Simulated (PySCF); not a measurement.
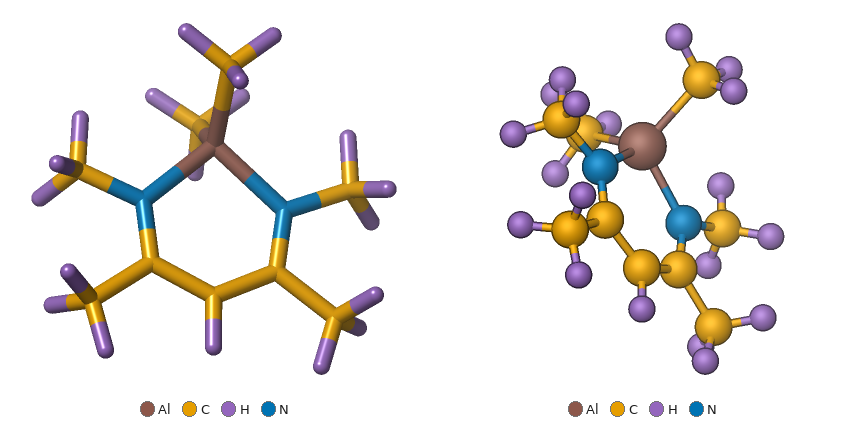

Source: calculation with PySCF.

Two views of one molecule.

Q: What is the molecular formula?

A: C9H19AlN2, 31 atoms: 9 carbon, 19 hydrogen, 1 aluminium and 2 nitrogen.

Q: How many bonds of each kind are drawn?

A: 19 C–H, 4 C–N, 4 C–C, 2 C–Al, 2 Al–N. Sticks follow a distance rule.

Run time: the PBE0-D3(BJ)/def2-SVP geometry optimisation behind this (31 atoms in its input) took 7.4 min on 2 threads of AMD EPYC 9R45, with a peak memory of 2.1 GiB. The host was shared, so the time is rough.
